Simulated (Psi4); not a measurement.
**SrO (SMILES [O][Sr]): B3LYP/def2-TZVPP (core potential)**

What is the energy change on altering one bond length of SrO at B3LYP/def2-TZVPP (core potential)? 

The calculation is run with Psi4 1.11.

4 further runs of the same task are left out: 3 that didn't finish, 1 set aside as unsound or not needed.

### Step 1. Starting point

The species is SrO (2 atoms), meant as a singlet with charge 0. As SMILES, `[O][Sr]`. Geometry: relaxed at PBE0-D4/def2-TZVP.

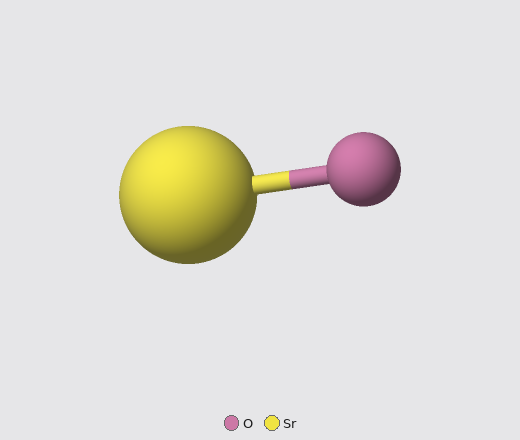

Viewed from a chosen angle; oxygen pink, strontium yellow.

### Step 2. Energy and gradient at B3LYP/def2-TZVPP (core potential)

Input file run.py:

```python
import psi4

psi4.set_memory(2200000000)
psi4.set_num_threads(1)
psi4.set_output_file('osr.out', False)

molecule = psi4.geometry("""
O      0.00000000     0.00000000     0.08600144
Sr     0.00000000     0.00000000     3.69944125
units au
symmetry c1
no_reorient
no_com
""")

psi4.set_options({
    'basis': 'def2-TZVPP',
    'puream': True,
    'e_convergence': 1e-09,
    'd_convergence': 1e-08,
    'scf_type': 'pk',
    'dft_radial_points': 99,
    'dft_spherical_points': 590,
})

e_tot, wfn = psi4.gradient('b3lyp', return_wfn=True)
psi4.oeprop(wfn, 'DIPOLE', 'MAYER_INDICES', 'QUADRUPOLE')
print('gradient / Eh bohr^-1')
print(e_tot.np.round(6))
print(f'energy = {wfn.energy():.10f} Eh')
for k, v in sorted(psi4.core.scalar_variables().items()):
    print(f'{k:45s} {v:18.10f}')
```

Started as:

```console
$ python run.py
```

osr.out:

```text
[...]
    !!!  WARNING: ECP capability is in beta. Please check occupations closely.  !!!
[...]
  Running in c1 symmetry.
[...]
  Nuclear repulsion =   22.139568999767011
[...]
  Multiplicity = 1
[...]
  Nalpha       = 9
  Nbeta        = 9
[...]
    Number of basis functions: 71
[...]
   @RKS iter   1:  -105.31168512304006    2.53164e-01   1.70671e-02 ADIIS/DIIS
[...]
   @RKS iter  13:  -105.95136495911260   -1.10845e-12   5.30494e-10 DIIS
[...]
    Orbital Energies [Eh]
    ---------------------
    Doubly Occupied:
       1A    -18.966585     2A     -1.521254     3A     -0.871458
       4A     -0.821246     5A     -0.821246     6A     -0.664778
       7A     -0.176928     8A     -0.176928     9A     -0.163684
[...]
  @RKS Final Energy:  -105.95136495911260
   => Energetics <=
    Nuclear Repulsion Energy =             22.1395689997670111
    One-Electron Energy =                -200.2300514646444185
    Two-Electron Energy =                  82.7376703575478132
    DFT Exchange-Correlation Energy =     -10.5985528517830119
    Empirical Dispersion Energy =           0.0000000000000000
    VV10 Nonlocal Energy =                  0.0000000000000000
    Total Energy =                       -105.9513649591125954
[...]
  -Total Gradient:
     Atom            X                  Y                   Z
    ------   -----------------  -----------------  -----------------
       1        0.000000000019     0.000000000011     0.005491638091
       2       -0.000000000019    -0.000000000011    -0.005491559535
[...]
 Multipole Moments:
 ------------------------------------------------------------------------------------
     Multipole            Electronic (a.u.)      Nuclear  (a.u.)        Total (a.u.)
 ------------------------------------------------------------------------------------
 L = 1.  Multiply by 2.5417464519 to convert [e a0] to [Debye]
 Dipole X            :         -0.0000000            0.0000000           -0.0000000
 Dipole Y            :         -0.0000000            0.0000000           -0.0000000
 Dipole Z            :        -34.3213850           37.6824240            3.3610390
 Magnitude           :                                                    3.3610390
 L = 2.  Multiply by 1.3450342976 to convert [e a0^2] to [Debye ang]
 Quadrupole XX       :        -15.7772444            0.0000000          -15.7772444
 Quadrupole XY       :         -0.0000000            0.0000000           -0.0000000
[...]
```

Standard output:

```text
gradient / Eh bohr^-1
[[ 0.        0.        0.005492]
 [-0.       -0.       -0.005492]]
energy = -105.9513649591 Eh
CURRENT ENERGY                                   -105.9513649591
CURRENT REFERENCE ENERGY                         -105.9513649591
DD SOLVATION ENERGY                                 0.0000000000
DFT FUNCTIONAL TOTAL ENERGY                      -105.9513649591
DFT TOTAL ENERGY                                 -105.9513649591
DFT VV10 ENERGY                                     0.0000000000
DFT XC ENERGY                                     -10.5985528518
GRID ELECTRONS ALPHA                                9.0000000290
GRID ELECTRONS BETA                                 9.0000000290
GRID ELECTRONS TOTAL                               18.0000000580
NUCLEAR REPULSION ENERGY                           22.1395689998
ONE-ELECTRON ENERGY                              -200.2300514646
PCM POLARIZATION ENERGY                             0.0000000000
PE ENERGY                                           0.0000000000
SCF ITERATION ENERGY                             -105.9513649591
SCF ITERATIONS                                     13.0000000000
SCF TOTAL ENERGY                                 -105.9513649591
TWO-ELECTRON ENERGY                                82.7376703575
XC GRID RADIAL POINTS                              99.0000000000
XC GRID SPHERICAL POINTS                          590.0000000000
XC GRID TOTAL POINTS                           110747.0000000000
```

Run time: 17 s. Hardware: 1 thread of Intel Xeon at 2.50GHz (Skylake/Cascade Lake), shared host; peak memory 0.46 GiB.

### Step 3. The distorted shape, same level

Input file osr.xyz:

```xyz
2
OSr
O      0.000000     0.000000    -0.241340
Sr     0.000000     0.000000     1.957660
```

Input file run.py:

```python
import numpy as np
from ase.calculators.psi4 import Psi4
from ase.io import read

a = read('osr.xyz')
calc = Psi4(atoms=a, method='b3lyp', basis='def2-TZVPP', memory='2200MB', num_threads=1, charge=0, multiplicity=1, label='osr', reference='rks')
calc.psi4.set_options({'puream': True, 'e_convergence': 1e-09, 'd_convergence': 1e-08, 'scf_type': 'pk', 'dft_radial_points': 99, 'dft_spherical_points': 590})
a.calc = calc

forces = a.get_forces()
print(f'energy: {a.get_potential_energy():.6f} eV')
print('forces / eV A^-1')
print(np.round(forces, 5))
```

Started as:

```console
$ python run.py
```

osr.dat:

```text
[...]
    !!!  WARNING: ECP capability is in beta. Please check occupations closely.  !!!
[...]
  Running in c1 symmetry.
[...]
  Nuclear repulsion =   19.251558369076850
[...]
  Multiplicity = 1
[...]
  Nalpha       = 9
  Nbeta        = 9
[...]
    Number of basis functions: 71
[...]
   @RKS iter   1:  -105.25786046527932    2.24994e-01   1.66902e-02 DIIS/ADIIS
[...]
   @RKS iter  14:  -105.93016837303584   -9.56391e-12   7.67356e-10 DIIS
[...]
    Orbital Energies [Eh]
    ---------------------
    Doubly Occupied:
       1A    -18.980869     2A     -1.570011     3A     -0.867896
       4A     -0.867896     5A     -0.866175     6A     -0.705049
       7A     -0.166329     8A     -0.159765     9A     -0.159765
[...]
  @RKS Final Energy:  -105.93016837303584
   => Energetics <=
    Nuclear Repulsion Energy =             19.2515583690768501
    One-Electron Energy =                -194.1581069804474282
    Two-Electron Energy =                  79.4764798581641969
    DFT Exchange-Correlation Energy =     -10.5000996198294665
    Empirical Dispersion Energy =           0.0000000000000000
    VV10 Nonlocal Energy =                  0.0000000000000000
    Total Energy =                       -105.9301683730358405
[...]
 Multipole Moments:
 ------------------------------------------------------------------------------------
     Multipole            Electronic (a.u.)      Nuclear  (a.u.)        Total (a.u.)
 ------------------------------------------------------------------------------------
 L = 1.  Multiply by 2.5417464519 to convert [e a0] to [Debye]
 Dipole X            :         -0.0000000            0.0000000           -0.0000000
 Dipole Y            :         -0.0000000            0.0000000           -0.0000000
 Dipole Z            :         25.5543894          -21.7291459            3.8252435
 Magnitude           :                                                    3.8252435
[...]
  -Total Gradient:
     Atom            X                  Y                   Z
    ------   -----------------  -----------------  -----------------
       1        0.000000000005     0.000000000043    -0.066974956924
       2       -0.000000000005    -0.000000000043     0.066980832934
[...]
```

The script printed:

```text
energy: -2882.506703 eV
forces / eV A^-1
[[-0.      -0.       3.44399]
 [ 0.       0.      -3.44429]]
```

It took 16 s on 1 thread of Intel Xeon at 2.50GHz (Skylake/Cascade Lake), shared host; peak memory 0.46 GiB.

### Step 4. What came out

Level: B3LYP/def2-TZVPP (core potential).

```
                                                          quantity          value
                                         first shape: total energy  -105.95136 Eh
                                        first shape: dipole moment         8.54 D
                                          first shape: HOMO energy       -4.45 eV
                                          first shape: LUMO energy       -2.02 eV
                                        first shape: HOMO–LUMO gap        2.44 eV
                             first shape: largest force on an atom     0.282 eV/Å
                                     distorted shape: total energy  -105.93017 Eh
                                    distorted shape: dipole moment         9.72 D
                                      distorted shape: HOMO energy       -4.35 eV
                                      distorted shape: LUMO energy       -2.49 eV
                                    distorted shape: HOMO–LUMO gap        1.85 eV
                         distorted shape: largest force on an atom     3.444 eV/Å
energy change with the O1–Sr2 bond stretched from 1.912 to 2.199 Å       0.577 eV
```

**Reading.** With the O1–Sr2 bond stretched from 1.912 to 2.199 Å the energy rises by 0.58 eV (55.7 kJ/mol). The first shape isn't relaxed at this level, so the change isn't measured from a minimum. The largest force (first shape) is 0.28 eV/Å: the shape isn't a stationary point for this species at this level.
